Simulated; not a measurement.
BSiNH₅Cl: several calculations on one system

Part 1: Relaxation

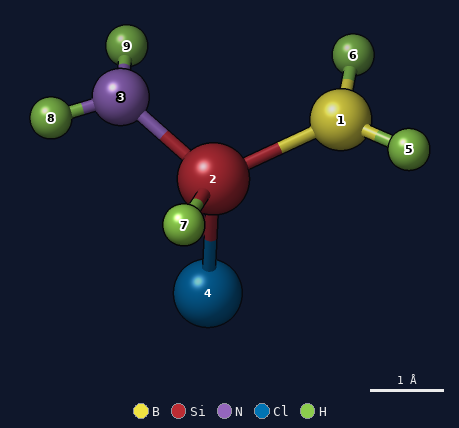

This is the input geometry for a relaxation of BSiNH$_{5}$Cl. Style: ball-and-stick. Shown at a tilt.

The run was meant to prepare an end point of a later path (torsion) calculation, from a guessed geometry; whether the relaxed structure still is that end point isn't judged here.

These are results of RHF/def2-SVP, not measurements.

Input
```yaml
crystal:
  periodic: [false, false, false]
  atoms:
    - { symbol: B, position_ang: [-0.63732, 1.40146, -0.60948] }
    - { symbol: Si, position_ang: [0.34737, -0.27013, -0.38584] }
    - { symbol: "N", position_ang: [0.48992, -0.71873, 1.27449] }
    - { symbol: Cl, position_ang: [-0.71237, -1.69131, -1.47879] }
    - { symbol: H, position_ang: [-0.44394, 2.09615, -1.52989] }
    - { symbol: H, position_ang: [-1.46731, 1.73752, 0.14287] }
    - { symbol: H, position_ang: [1.72323, -0.44825, -0.86503] }
    - { symbol: H, position_ang: [0.96718, -1.56643, 1.53662] }
    - { symbol: H, position_ang: [-0.26676, -0.54029, 1.91505] }
basis:
  gaussian: { orbitals: def2-SVP }
hamiltonian:
  xc: hf
relax:
  f_tol: 0.015
  max_steps: 40
output:
  orbitals: {}
```

Launched with:
```bash
dft run input.yaml --threads 1 --pin off --max-ram 2048MiB --backend cpu --events-out ev --progress --plain --runs-dir out
```

Predict the outcome.

Answer. After 6 accepted moves (7 points after the start) the energy has fallen by 0.150 eV. Largest force component: 1.5 eV/Å at the start, 0.0056 eV/Å at the end. The line search rejected the trial step at point 5 of the run, counted from 0. The atom that moves furthest after the best rigid fit is H8 (0.17 Å). By element the largest moves are H 0.17 Å, Cl 0.12 Å, Si 0.07 Å, N 0.04 Å, B 0.03 Å. Some distances before and after: B1–Si2 1.953 → 2.021 Å, Si2–Cl4 2.083 → 2.116 Å, B1–H5 1.169 → 1.199 Å, Si2–N3 1.726 → 1.712 Å. Among the angles between lasting bonds that change: N3–Si2–H7 101.8° → 107.3°, B1–Si2–H7 122.6° → 117.3°, B1–Si2–Cl4 105.5° → 101.1°. The run took 16 s on 1 thread of Arm Neoverse V2 (shared host), peak memory 0.16 GiB.

History of the run:

```json
{"step": "0", "E − E(0), eV": "0.0000", "largest force component, eV/Å": "1.4929", "note": ""}
{"step": "1", "E − E(0), eV": "-0.1238", "largest force component, eV/Å": "0.4511", "note": ""}
{"step": "2", "E − E(0), eV": "-0.1446", "largest force component, eV/Å": "0.2082", "note": ""}
{"step": "3", "E − E(0), eV": "-0.1473", "largest force component, eV/Å": "0.1024", "note": ""}
{"step": "4", "E − E(0), eV": "-0.1487", "largest force component, eV/Å": "0.0823", "note": ""}
{"step": "5", "E − E(0), eV": "-0.1485", "largest force component, eV/Å": "0.0765", "note": "rejected"}
{"step": "6", "E − E(0), eV": "-0.1494", "largest force component, eV/Å": "0.0304", "note": ""}
{"step": "7", "E − E(0), eV": "-0.1496", "largest force component, eV/Å": "0.0056", "note": ""}
```

The structure at the end:

```xyz
9

B    -0.6217    1.4159   -0.6288
Si    0.3656   -0.3259   -0.3504
N     0.4852   -0.7410    1.3059
Cl   -0.8317   -1.6562   -1.4787
H    -0.3415    2.1723   -1.5154
H    -1.5619    1.6903    0.0647
H     1.7174   -0.4365   -0.9285
H     1.0896   -1.4793    1.6124
H    -0.3011   -0.6395    1.9188
```

The end point in the same view:

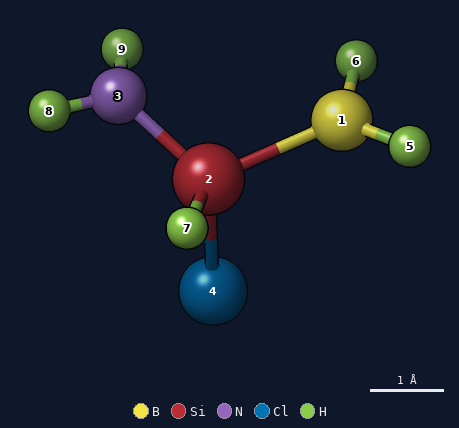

Part 2: Relaxation

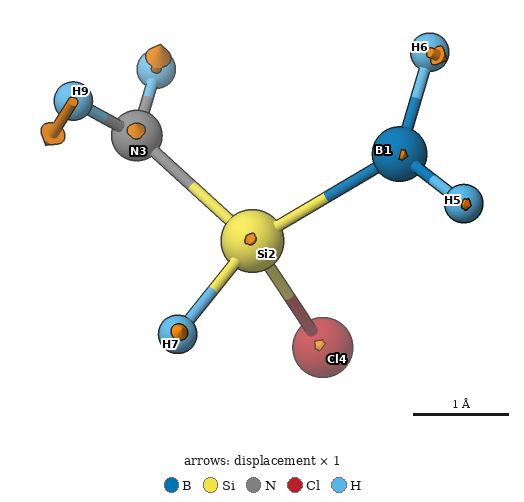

This is a relaxation of BSiNH5Cl. The starting structure is drawn; orange arrows show the displacements, at their true length. The two geometries are superimposed by the best rigid fit.

The picture is a ball-and-stick view, seen at a tilt.

The run was meant to prepare an end point of a later path (torsion) calculation, from a guessed geometry; whether the relaxed structure still is that end point isn't judged here.

Method: RHF/def2-SVP.

The input:
```yaml
crystal:
  periodic: [false, false, false]
  atoms:
    - { symbol: B, position_ang: [-0.63732, 1.40146, -0.60948] }
    - { symbol: Si, position_ang: [0.34737, -0.27013, -0.38584] }
    - { symbol: "N", position_ang: [0.48992, -0.71873, 1.27449] }
    - { symbol: Cl, position_ang: [-0.71237, -1.69131, -1.47879] }
    - { symbol: H, position_ang: [-0.44394, 2.09615, -1.52989] }
    - { symbol: H, position_ang: [-1.46731, 1.73752, 0.14287] }
    - { symbol: H, position_ang: [1.72323, -0.44825, -0.86503] }
    - { symbol: H, position_ang: [-0.33256, -0.8734, 1.83546] }
    - { symbol: H, position_ang: [1.224, -0.32951, 1.84401] }
basis:
  gaussian: { orbitals: def2-SVP }
hamiltonian:
  xc: hf
relax:
  f_tol: 0.015
  max_steps: 40
```

Launched with:
```bash
dft run input.yaml --threads 1 --pin off --max-ram 2048MiB --backend cpu --events-out ev --progress --plain --runs-dir out
```

Atoms of which element are displaced furthest, and by how much?

Answer. Hydrogen: up to 0.88 Å, against 0.22 Å for nitrogen.

What did the optimiser do to the structure, and how much energy did it gain?

Answer. After 11 accepted moves (12 points after the start) the energy has fallen by 34.9 kJ/mol. Largest force component: 1.3 eV/Å at the start, 0.0067 eV/Å at the end. The line search rejected the trial step at point 11 of the run, counted from 0. The forces were under the threshold at step 10 (counted from 0), but the run went on from there. The largest move after the best rigid fit is that of H9, 0.88 Å. By element the largest moves are H 0.88 Å, N 0.22 Å, Cl 0.12 Å, Si 0.12 Å, B 0.10 Å. Near-neighbour distances that change, for instance: B1–Si2 1.953 → 2.022 Å, Si2–Cl4 2.083 → 2.116 Å, B1–H5 1.169 → 1.199 Å, Si2–N3 1.726 → 1.711 Å. Bond angles that change, for instance: N3–Si2–H7 101.8° → 107.2°, B1–Si2–H7 122.6° → 117.4°, B1–Si2–Cl4 105.5° → 101.1°.

Part 3: Path

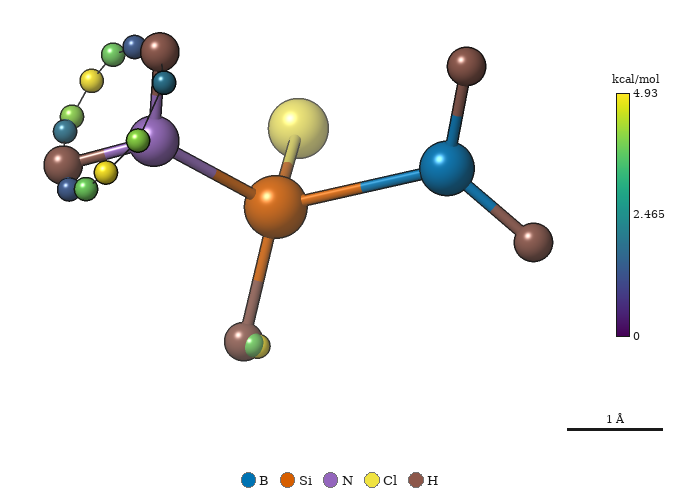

A nudged-elastic-band calculation for BSiNH₅Cl. Images are numbered from 0 (start) to 6 (end). The start is drawn whole; smaller spheres mark the moving atoms (H) in the later images, joined by lines and coloured by the energy of the image relative to the start. Style: ball-and-stick. Shown from a free direction.

Level of theory: RHF/def2-SVP.

Input
```yaml
crystal:
  periodic: [false, false, false]
  atoms:
    - { symbol: B, position_ang: [-0.621628, 1.415923, -0.628847] }
    - { symbol: Si, position_ang: [0.365754, -0.325878, -0.350301] }
    - { symbol: "N", position_ang: [0.484864, -0.741112, 1.306021] }
    - { symbol: Cl, position_ang: [-0.831199, -1.656168, -1.479094] }
    - { symbol: H, position_ang: [-0.341107, 2.172374, -1.515369] }
    - { symbol: H, position_ang: [-1.56198, 1.690193, 0.064416] }
    - { symbol: H, position_ang: [1.717717, -0.436375, -0.928066] }
    - { symbol: H, position_ang: [1.089164, -1.479327, 1.612591] }
    - { symbol: H, position_ang: [-0.301585, -0.63964, 1.91865] }
basis:
  gaussian: { orbitals: def2-SVP }
hamiltonian:
  xc: hf
neb:
  order_check: false
  images: 5
  f_tol: 0.05
  max_iterations: 60
  initial_path: idpp
  final_atoms:
    - { symbol: B, position_ang: [-0.62023013, 1.4154035, -0.62852604] }
    - { symbol: Si, position_ang: [0.36510738, -0.32807647, -0.35214841] }
    - { symbol: "N", position_ang: [0.4844548, -0.74099303, 1.30443679] }
    - { symbol: Cl, position_ang: [-0.8329096, -1.65629714, -1.48197227] }
    - { symbol: H, position_ang: [-0.33904186, 2.17666877, -1.51070966] }
    - { symbol: H, position_ang: [-1.56222125, 1.68579502, 0.06445421] }
    - { symbol: H, position_ang: [1.71668859, -0.44248791, -0.92934104] }
    - { symbol: H, position_ang: [-0.29768895, -0.62933994, 1.92075235] }
    - { symbol: H, position_ang: [1.08584103, -1.4806828, 1.61305507] }
```

Command:
```bash
dft run input.yaml --threads 1 --pin off --max-ram 2048MiB --backend cpu --events-out ev --progress --plain --runs-dir out
```

What moves, how far, and at what cost in energy?

The motion is a rotation about the N–Si bond. No bond forms or breaks between the ends. Bond angles that change up to the highest image, for instance: N–Si–Cl 113.8° → 105.6°, B–Si–H 117.3° → 112.2°. The two ends have the same energy, and the highest point, image 3, lies 4.93 kcal/mol above the start. The band is converged. At the top, the vibrational analysis gives one imaginary mode (251i cm⁻¹), as a transition state must have.
